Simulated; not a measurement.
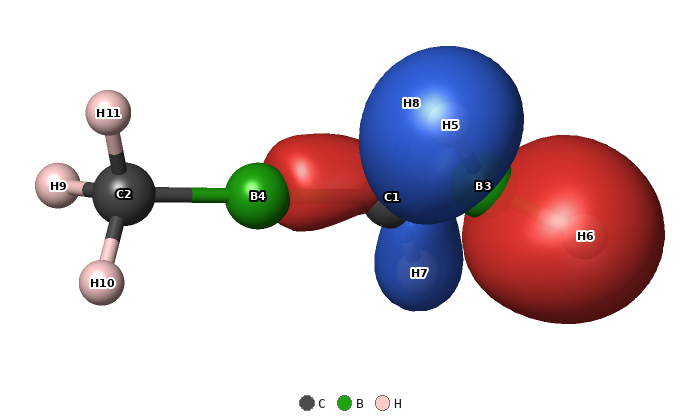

The picture shows: C₂H₇B₂ (SMILES BC[B+]C) (charge +1). The HOMO at ±0.15 Å⁻³ᐟ² (blue and red are the two phases), seen from one side.

Geometry: B3LYP-D3(BJ)/def2-SVP.

The calculation used an electronic-structure code, isolated molecule in a Gaussian basis; Kohn-Sham density functional theory, functional PBE0.

Input

```
crystal:
  periodic: [false, false, false]
  atoms:
    - symbol: C
      position_ang: [-0.348278, 0.705462, -0.045944]
    - symbol: C
      position_ang: [0.569619, -0.019931, 2.657366]
    - symbol: B
      position_ang: [-1.404087, -0.392345, -0.582260]
    - symbol: B
      position_ang: [0.130177, 0.378304, 1.299143]
    - symbol: H
      position_ang: [-1.282080, -1.541706, -0.260351]
    - symbol: H
      position_ang: [-2.258856, -0.016829, -1.330540]
    - symbol: H
      position_ang: [-0.670499, 1.754326, -0.173354]
    - symbol: H
      position_ang: [0.514197, 0.523591, -0.736290]
    - symbol: H
      position_ang: [1.415845, 0.605069, 3.000585]
    - symbol: H
      position_ang: [-0.266869, 0.086169, 3.376209]
    - symbol: H
      position_ang: [0.890338, -1.080946, 2.654442]
basis:
  gaussian:
    orbitals: def2-TZVPD
total_charge: 1
hamiltonian:
  xc: pbe0
output:
  forces: true
  orbitals: {seedname: orbitals}
```

Launched as:

```sh
dft run input.yaml --threads 2 --pin off --max-ram 4350MiB --events-out events.jsonl --progress --plain --runs-dir runs
```

### What is the character of this orbital?

Its weight (Hirshfeld) is mainly on B3 (about 40 %), H6 (about 25 %), H5 (about 20 %) and C1 (about 10 %). Its energy is −14.43 eV.

The run behind this (11 atoms in its input) took 5.4 s (wall time) on 2 threads of Arm Neoverse V1. The host was shared, so the time is rough. The program was a development build.
